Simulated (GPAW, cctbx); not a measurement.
# SnO₂: does the functional change the density? PBE, LDA and SCAN

SnO₂ (space group P4₂/mnm, No. 136); a = 4.815 Å and c = 3.230 Å. The same cell was run with PBE, LDA and SCAN in GPAW, and the bars show how far three structure factors of the conventional cell lie from those by PBE. The geometry is the one relaxed with PBE. Core electrons are frozen as in free atoms, for SCAN as in those by PBE.

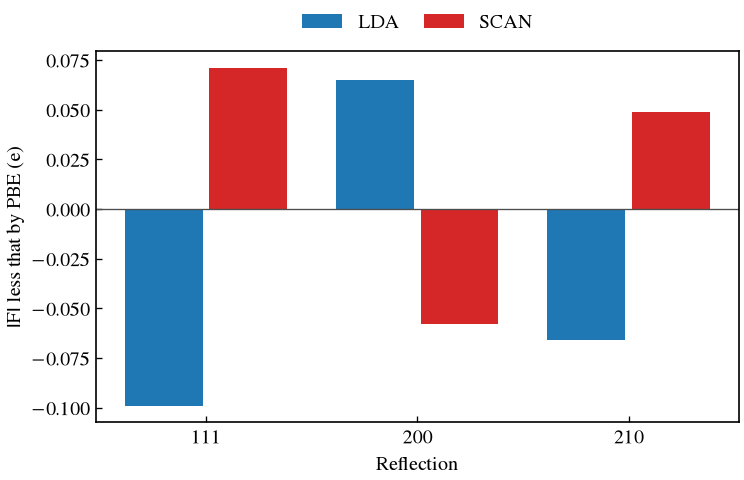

| functional | F(111) (e) | F(200) (e) | F(210) (e) |
| --- | --- | --- | --- |
| PBE | 19.923 | 62.401 | 13.022 |
| LDA | 19.824 | 62.466 | 12.956 |
| SCAN | 19.994 | 62.343 | 13.071 |

The largest difference is −0.099 e, by LDA on 111. For comparison, bonding itself changes |F| of 111 by 1.075 e with PBE, so the choice of functional is a small correction to it.

Unless a measurement is named, the values are calculated.

Measured cost of the runs behind these results (SnO2), on shared hosts:

| program | run | level | atoms | k-mesh | cutoff | hardware | runs | wall time |
| --- | --- | --- | --- | --- | --- | --- | --- | --- |
| GPAW | SCF and density | PBE | 6 | 6×4×4 | 550 eV | 4 MPI ranks of Arm Neoverse V2 | 1 | 12 s |
| GPAW | SCF and density | LDA | 6 | 6×4×4 | 550 eV | 4 MPI ranks of Arm Neoverse V2 | 1 | 12 s |
| cctbx | structure factors | – | – | – | – | 1 thread of Arm Neoverse V2 | 2 | 0.24 to 0.25 s each |
| GPAW | SCF and density | SCAN | 6 | 6×4×4 | 550 eV | 4 MPI ranks of Arm Neoverse V2 | 1 | 26 s |

Each time is that of one step. Some steps read the files of earlier runs, which need not all be listed here.
